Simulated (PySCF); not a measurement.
System: C6H11FO.

```yaml
atoms:
  - { symbol: C, position_ang: [-1.8192, 1.2825, 0.4518] }
  - { symbol: C, position_ang: [-0.8962, 0.0656, 0.4288] }
  - { symbol: C, position_ang: [-1.5011, -1.0306, -0.4456] }
  - { symbol: C, position_ang: [0.4915, 0.4866, -0.0659] }
  - { symbol: C, position_ang: [1.5330, -0.6244, 0.0436] }
  - { symbol: C, position_ang: [2.8979, -0.1368, -0.2919] }
  - { symbol: O, position_ang: [3.2828, 0.9340, -0.5978] }
  - { symbol: F, position_ang: [3.8019, -1.1664, -0.2065] }
  - { symbol: H, position_ang: [-1.4147, 2.0606, 1.0948] }
  - { symbol: H, position_ang: [-2.8033, 1.0088, 0.8246] }
  - { symbol: H, position_ang: [-1.9336, 1.6900, -0.5503] }
  - { symbol: H, position_ang: [-0.8004, -0.3163, 1.4518] }
  - { symbol: H, position_ang: [-1.5437, -0.7073, -1.4834] }
  - { symbol: H, position_ang: [-0.9228, -1.9494, -0.3918] }
  - { symbol: H, position_ang: [-2.5133, -1.2541, -0.1166] }
  - { symbol: H, position_ang: [0.4225, 0.8133, -1.1051] }
  - { symbol: H, position_ang: [0.8357, 1.3410, 0.5204] }
  - { symbol: H, position_ang: [1.3077, -1.4568, -0.6277] }
  - { symbol: H, position_ang: [1.5656, -1.0311, 1.0593] }
```

Geometry: GFN2-xTB.

Method: PySCF 2.14.0, PBE0/pcSseg-1, SCF density, gas phase, non-relativistic.

**What will maps of the electron density and electron localisation function show?**

C–O (1.18 Å): ρ is about 3.6 e/Å³ halfway; the ELF peaks at about 0.85 between the atoms (a short, multiple covalent bond).
C–F (1.37 Å): ρ at the midpoint is about 2.1 e/Å³, with its minimum of 1.7 e/Å³ about 0.5 Å from C; the ELF peaks at about 0.80 between the atoms: a shared but strongly polarised pair.
C–C (1.49 Å): the density is about 1.8 e/Å³ at the midpoint; the ELF peaks at about 0.95 between the atoms: a covalent bond.
C–C (1.53 Å): ρ at the midpoint is about 1.6 e/Å³; the ELF peaks at about 0.95 between the atoms: localised, covalent bonding.

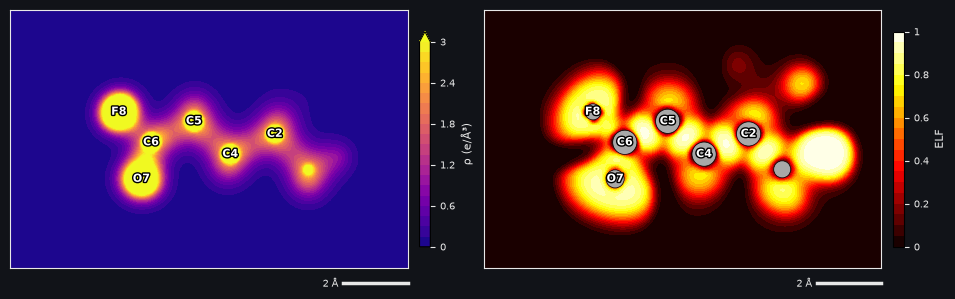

Computed electron density and electron localisation function on the plane of atoms C5, C6 and F8, in this order. Grey discs cover the atomic cores in the ELF map. 

Timing: the PBE0/pcSseg-1 NMR shielding run behind this (19 atoms in its input) needed 34 s on one thread of Arm Neoverse V2, with a peak memory of 0.84 GiB. The host was shared with other jobs.
